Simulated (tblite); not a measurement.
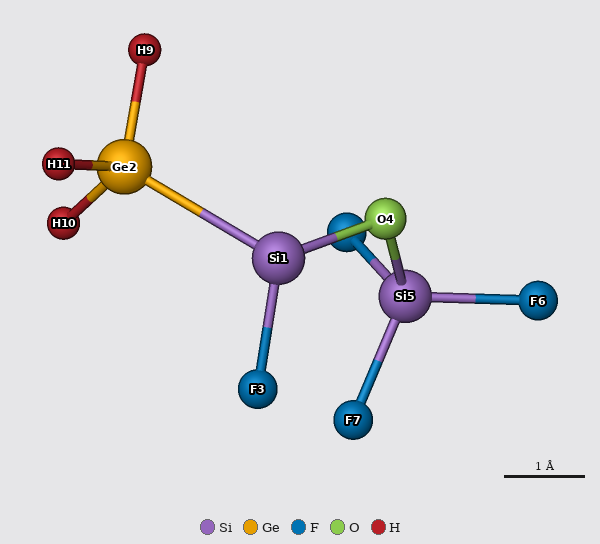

Figure 1. The starting structure (ball-and-stick view, seen at a tilt; atoms are numbered from 1 in the order of the input). Sticks mark near contacts. Bond lengths as drawn: F–Si 1.68 to 1.70 Å, Ge–H 1.55 to 1.56 Å, Ge–Si 2.31 Å and O–Si 1.70 to 1.72 Å.

# GeSi2H3OF4: geometry relaxation

The run: geometry relaxation of GeSi2H3OF4, multiplicity 2. Method and program: GFN2-xTB geometry optimisation, gas phase (tblite 0.8.0).

**Output**
```
step      E/eV     max force
  0    -820.76296    4.138
  1    -821.44325    2.871
  2    -821.80790    4.755
  3    -822.04796    0.889
  4    -822.09129    0.662
  5    -822.17809    0.694
  6    -822.22168    0.595
  7    -822.25114    0.361
  8    -822.26235    0.298
  9    -822.27646    0.339
 10    -822.28858    0.449
 11    -822.30130    0.424
 12    -822.31076    0.336
 13    -822.31795    0.345
 14    -822.32658    0.376
 15    -822.33896    0.351
 16    -822.34997    0.276
 17    -822.35460    0.224
 18    -822.35740    0.125
 19    -822.35955    0.132
 20    -822.36162    0.124
 21    -822.36408    0.169
 22    -822.36602    0.135
 23    -822.36735    0.091
 24    -822.36816    0.078
 25    -822.36873    0.053
 26    -822.36916    0.042
 27    -822.36945    0.048
 28    -822.36970    0.044
 29    -822.36996    0.050
 30    -822.37021    0.052
 31    -822.37037    0.031
 32    -822.37046    0.025
 33    -822.37053    0.024
 34    -822.37062    0.036
 35    -822.37074    0.040
 36    -822.37088    0.031
 37    -822.37099    0.021
 38    -822.37106    0.024
 39    -822.37111    0.027
 40    -822.37120    0.030
 41    -822.37135    0.041
 42    -822.37151    0.038
 43    -822.37161    0.021
 44    -822.37164    0.013
 45    -822.37166    0.013
 46    -822.37168    0.017
 47    -822.37172    0.019
 48    -822.37175    0.013
 49    -822.37177    0.010
 50    -822.37177    0.009
 51    -822.37178    0.009
 52    -822.37180    0.016
 53    -822.37184    0.021
 54    -822.37188    0.019
 55    -822.37190    0.010
 56    -822.37191    0.010
 57    -822.37192    0.009
 58    -822.37193    0.013
 59    -822.37197    0.025
 60    -822.37204    0.040
 61    -822.37214    0.049
 62    -822.37225    0.042
 63    -822.37233    0.024
 64    -822.37241    0.030
 65    -822.37253    0.046
 66    -822.37282    0.069
 67    -822.37340    0.110
 68    -822.37416    0.122
 69    -822.37489    0.072
 70    -822.37348    0.307
 71    -822.37585    0.040
 72    -822.37628    0.047
 73    -822.37660    0.292
 74    -822.37770    0.076
 75    -822.37852    0.092
 76    -822.37942    0.363
 77    -822.38134    0.109
 78    -822.38307    0.103
 79    -822.38628    0.286
 80    -822.38944    0.098
 81    -822.39224    0.116
 82    -822.39304    0.139
 83    -822.39417    0.120
 84    -822.39477    0.083
 85    -822.39570    0.083
 86    -822.39623    0.083
 87    -822.39720    0.121
 88    -822.39776    0.081
 89    -822.39815    0.072
 90    -822.39880    0.081
 91    -822.39928    0.076
 92    -822.39968    0.049
 93    -822.39989    0.037
 94    -822.40004    0.037
 95    -822.40023    0.040
 96    -822.40052    0.059
 97    -822.40086    0.061
 98    -822.40116    0.045
 99    -822.40135    0.036
100    -822.40145    0.026
101    -822.40151    0.025
102    -822.40156    0.019
103    -822.40158    0.011
104    -822.40160    0.011
105    -822.40161    0.012
106    -822.40163    0.013
107    -822.40165    0.017
108    -822.40168    0.014
109    -822.40170    0.010
110    -822.40173    0.015
111    -822.40177    0.022
112    -822.40184    0.034
113    -822.40196    0.037
114    -822.40214    0.035
115    -822.40243    0.042
116    -822.40287    0.065
117    -822.40349    0.110
118    -822.40438    0.125
119    -822.40541    0.091
120    -822.40618    0.068
121    -822.40695    0.104
122    -822.40760    0.088
123    -822.40808    0.094
124    -822.40856    0.038
125    -822.40894    0.057
126    -822.40930    0.054
127    -822.40948    0.047
128    -822.40969    0.040
129    -822.40983    0.028
130    -822.40991    0.027
131    -822.40995    0.024
132    -822.40998    0.016
133    -822.41000    0.013
134    -822.41001    0.014
135    -822.41003    0.013
136    -822.41004    0.009
137    -822.41005    0.006
```

**Trajectory as extended XYZ (Å, eV, eV/Å), 10 of the 29 frames kept, from step=0 to step=137**
```
11
Properties=species:S:1:pos:R:3:forces:R:3 step=0 energy=-820.76296
Si   -0.6210    0.0448    1.1963    0.2440  -0.3570   1.1330
Ge   -1.9568    0.8735   -0.4976   -0.0870   0.2580  -0.5420
F    -0.6837   -1.6346    1.1953   -0.3230   1.4570  -0.0060
O     0.9919    0.5853    1.1390    1.1070  -3.4150  -2.0570
Si    2.0295   -0.5266    0.3289   -0.0470   0.9130   0.7040
F     3.5248   -0.3985    1.1062   -2.6450  -0.3830  -1.4840
F     1.4173   -2.1144    0.4027    1.9320   2.9590  -0.5020
F     2.1546    0.0091   -1.2729   -0.2150  -1.1200   2.6950
H    -1.5377    2.2998   -0.9629   -0.2880  -0.6730   0.1780
H    -1.9032   -0.0688   -1.7227   -0.3020   0.4330   0.2860
H    -3.3920    0.9749    0.0824    0.6240  -0.0710  -0.4050
11
Properties=species:S:1:pos:R:3:forces:R:3 step=15 energy=-822.33896
Si   -0.6691    0.1680    1.4112   -0.3270  -0.0850  -0.0860
Ge   -1.9239    0.8651   -0.4694   -0.0430   0.0540  -0.1630
F    -0.9422   -1.4326    1.3157   -0.0120   0.0170   0.1290
O     0.9192    0.2457    1.0363   -0.0310   0.0880   0.0820
Si    2.0592   -0.5525    0.3049    0.3130  -0.1060  -0.1160
F     3.4172   -0.3165    1.0595    0.1360   0.0490   0.0860
F     1.8494   -2.1083    0.2181   -0.0500  -0.0940  -0.0090
F     2.2138   -0.0392   -1.1774   -0.0260   0.0460  -0.1200
H    -1.5553    2.2432   -0.9515   -0.0250  -0.0550   0.0530
H    -1.9864    0.0066   -1.7151    0.0740   0.0380   0.1060
H    -3.3582    0.9649   -0.0378   -0.0100   0.0480   0.0390
11
Properties=species:S:1:pos:R:3:forces:R:3 step=30 energy=-822.37021
Si   -0.7111    0.1716    1.3894   -0.0160   0.0060  -0.0050
Ge   -1.9511    0.8837   -0.4885    0.0360  -0.0190   0.0310
F    -1.1086   -1.3959    1.5176    0.0190   0.0020   0.0090
O     0.8796    0.0763    1.0011   -0.0270   0.0010  -0.0050
Si    2.1155   -0.5829    0.2771    0.0210  -0.0180  -0.0060
F     3.4339   -0.2369    1.0657   -0.0040   0.0100   0.0000
F     2.0308   -2.1506    0.1457   -0.0110   0.0050   0.0020
F     2.2452   -0.0150   -1.1911   -0.0120   0.0030   0.0010
H    -1.5622    2.2575   -0.9360    0.0250   0.0190  -0.0050
H    -1.9656    0.0244   -1.7201   -0.0040  -0.0010  -0.0300
H    -3.3826    1.0122   -0.0663   -0.0260  -0.0070   0.0080
11
Properties=species:S:1:pos:R:3:forces:R:3 step=45 energy=-822.37166
Si   -0.7197    0.1635    1.3921    0.0090   0.0060   0.0070
Ge   -1.9433    0.8722   -0.4940   -0.0030  -0.0040   0.0030
F    -1.0891   -1.4070    1.5544   -0.0030  -0.0030  -0.0040
O     0.8685    0.0837    0.9921    0.0010  -0.0070  -0.0030
Si    2.1057   -0.5793    0.2733    0.0020   0.0000   0.0000
F     3.4217   -0.2234    1.0612    0.0050   0.0030  -0.0020
F     2.0212   -2.1475    0.1495   -0.0050   0.0030   0.0040
F     2.2323   -0.0191   -1.1981   -0.0070   0.0010  -0.0010
H    -1.5295    2.2496   -0.9148   -0.0030  -0.0020   0.0080
H    -1.9672    0.0440   -1.7495    0.0020  -0.0010  -0.0010
H    -3.3767    1.0077   -0.0716    0.0010   0.0060  -0.0120
11
Properties=species:S:1:pos:R:3:forces:R:3 step=60 energy=-822.37204
Si   -0.7214    0.1585    1.3995    0.0010   0.0230  -0.0010
Ge   -1.9415    0.8707   -0.4898    0.0240  -0.0250  -0.0190
F    -1.0914   -1.4113    1.5615   -0.0020  -0.0150  -0.0030
O     0.8670    0.0802    0.9986   -0.0070   0.0000   0.0030
Si    2.1018   -0.5774    0.2708   -0.0090  -0.0060   0.0020
F     3.4244   -0.2115    1.0429   -0.0030   0.0030  -0.0060
F     2.0201   -2.1467    0.1586    0.0050   0.0050  -0.0020
F     2.2095   -0.0234   -1.2046   -0.0030  -0.0040   0.0030
H    -1.5167    2.2480   -0.8979   -0.0030   0.0080   0.0000
H    -1.9468    0.0479   -1.7508    0.0040   0.0100   0.0160
H    -3.3811    1.0093   -0.0943   -0.0070   0.0020   0.0080
11
Properties=species:S:1:pos:R:3:forces:R:3 step=80 energy=-822.38944
Si   -0.7832    0.1006    1.5400   -0.0230  -0.0640  -0.0100
Ge   -1.7387    0.8931   -0.4663    0.0900   0.0270  -0.0150
F    -1.2736   -1.4459    1.6432    0.0160   0.0680  -0.0050
O     0.8212   -0.1105    1.2455    0.0140   0.0000   0.0270
Si    1.9336   -0.5812    0.2351    0.0890   0.0240   0.0340
F     3.2867    0.1492    0.5819   -0.0560  -0.0280  -0.0380
F     2.1871   -2.1348    0.2575    0.0000  -0.0020  -0.0190
F     1.5433   -0.2018   -1.2530   -0.0300   0.0010   0.0570
H    -1.3378    2.3232   -0.6879   -0.0290  -0.0480  -0.0040
H    -1.3822    0.1497   -1.7183   -0.0200   0.0160  -0.0400
H    -3.2325    0.9029   -0.3831   -0.0510   0.0080   0.0140
11
Properties=species:S:1:pos:R:3:forces:R:3 step=95 energy=-822.40023
Si   -0.7645    0.1068    1.5320    0.0270  -0.0200  -0.0010
Ge   -1.6774    0.8808   -0.5020   -0.0270   0.0160   0.0190
F    -1.3533   -1.3951    1.6986   -0.0190  -0.0090   0.0020
O     0.8344   -0.2493    1.3374   -0.0270   0.0300  -0.0040
Si    1.9200   -0.5999    0.2527    0.0130  -0.0180   0.0340
F     3.2236    0.2450    0.5054    0.0260  -0.0030  -0.0030
F     2.2928   -2.1283    0.2199    0.0090   0.0080  -0.0090
F     1.3967   -0.2234   -1.1956   -0.0280   0.0120  -0.0080
H    -1.3189    2.3255   -0.6818    0.0060   0.0050  -0.0010
H    -1.3541    0.2076   -1.8022   -0.0160  -0.0180  -0.0190
H    -3.1756    0.8747   -0.3700    0.0380  -0.0020  -0.0100
11
Properties=species:S:1:pos:R:3:forces:R:3 step=110 energy=-822.40173
Si   -0.7646    0.0996    1.5248   -0.0040  -0.0060   0.0100
Ge   -1.6826    0.8762   -0.5059   -0.0010  -0.0010  -0.0060
F    -1.3103   -1.4232    1.6518    0.0040  -0.0010   0.0030
O     0.8505   -0.1862    1.3520   -0.0120  -0.0080   0.0060
Si    1.9204   -0.5888    0.2687    0.0090   0.0040   0.0030
F     3.2558    0.2087    0.5079    0.0040  -0.0010  -0.0010
F     2.2481   -2.1276    0.2352   -0.0020   0.0050  -0.0010
F     1.3878   -0.2036   -1.1748   -0.0040   0.0050  -0.0110
H    -1.3110    2.3156   -0.6983    0.0040   0.0050  -0.0030
H    -1.3932    0.1911   -1.8095    0.0010  -0.0110  -0.0030
H    -3.1770    0.8825   -0.3572    0.0020   0.0080   0.0030
11
Properties=species:S:1:pos:R:3:forces:R:3 step=125 energy=-822.40894
Si   -0.8028    0.0193    1.5605   -0.0280   0.0200   0.0030
Ge   -1.6358    0.8129   -0.5079    0.0100  -0.0260   0.0320
F    -1.3445   -1.5043    1.6961   -0.0040   0.0140  -0.0210
O     0.8170   -0.2817    1.4130    0.0230  -0.0240  -0.0460
Si    1.8767   -0.5125    0.2713   -0.0260   0.0010   0.0020
F     3.1854    0.3110    0.5615    0.0140  -0.0120   0.0020
F     2.2498   -2.0230    0.0327    0.0040   0.0270   0.0230
F     1.2892    0.0143   -1.1085   -0.0030   0.0040   0.0050
H    -0.9755    2.1112   -0.8508    0.0170   0.0120  -0.0080
H    -1.5451   -0.0541   -1.7289    0.0000  -0.0060  -0.0100
H    -3.0906    1.1514   -0.3446   -0.0070  -0.0090   0.0190
11
Properties=species:S:1:pos:R:3:forces:R:3 step=137 energy=-822.41005
Si   -0.8005    0.0268    1.5610    0.0040   0.0010  -0.0010
Ge   -1.6347    0.8136   -0.5054   -0.0030  -0.0010   0.0040
F    -1.3763   -1.4843    1.6911   -0.0030  -0.0020  -0.0010
O     0.8103   -0.3147    1.4009   -0.0020  -0.0010   0.0010
Si    1.8828   -0.5134    0.2668    0.0000   0.0040  -0.0010
F     3.1861    0.3103    0.5814    0.0040   0.0030  -0.0020
F     2.2770   -2.0162    0.0189   -0.0020  -0.0010   0.0010
F     1.3017    0.0321   -1.1082    0.0010  -0.0020   0.0010
H    -0.9716    2.1044   -0.8743    0.0010   0.0000   0.0000
H    -1.5644   -0.0693   -1.7170    0.0000  -0.0010  -0.0040
H    -3.0866    1.1550   -0.3207    0.0000   0.0010   0.0000
```

This output came from the following input.

**Input file**
```
{"job": {"kind": "relax", "xc": "GFN2-xTB", "basis": "xTB"}, "charge": 0, "multiplicity": 2}
Si    -0.620952     0.044845     1.196264
Ge    -1.956755     0.873516    -0.497627
F     -0.683668    -1.634616     1.195326
O      0.991856     0.585257     1.138983
Si     2.029470    -0.526628     0.328916
F      3.524834    -0.398515     1.106228
F      1.417319    -2.114423     0.402700
F      2.154618     0.009096    -1.272949
H     -1.537678     2.299782    -0.962916
H     -1.903202    -0.068832    -1.722737
H     -3.391983     0.974895     0.082412
```

The first line tells a small driver script what to run in tblite; the rest is the geometry in Å.

Run as:
```bash
OMP_NUM_THREADS=1 python <driver script> task.json out
```

**Summary**

- outcome: converged
- total energy: −822.4100 eV
- hardware: 1 CPU thread, shared host
- wall time: 2.7 s
- peak memory: 0.18 GiB

Hardware: one thread of Arm Neoverse V2. The machine was shared with other jobs.
